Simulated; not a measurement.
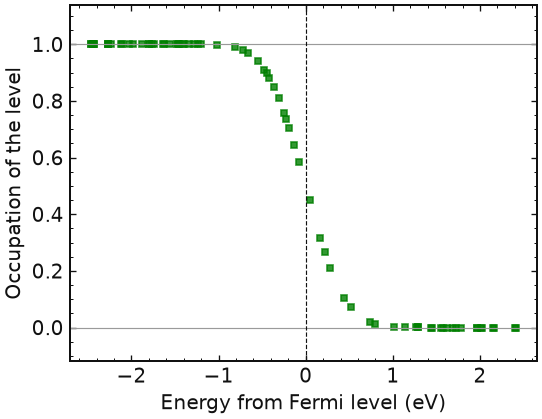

Occupations of the one-electron levels of the k mesh against their energy, from a run on TlSbS2, space group P4/mmm (No. 123), 4 atoms in the cell, with the program.

Question: Name the smearing function and its width.

Answer: Gaussian smearing with a width of 0.5 eV. The occupations stay between 0 and 1 and die off fast, as an error function; the slope at the Fermi level is 1/(√π × width).

Question: Is that width safe?

Answer: It is wide: energies, forces and moments pick up smearing errors, and small gaps get partly filled, so it should be reduced or extrapolated to zero width.

The run behind this (4 atoms in its input) needed 0.96 s of wall time on 4 threads (processor not recorded). The program was a development build.
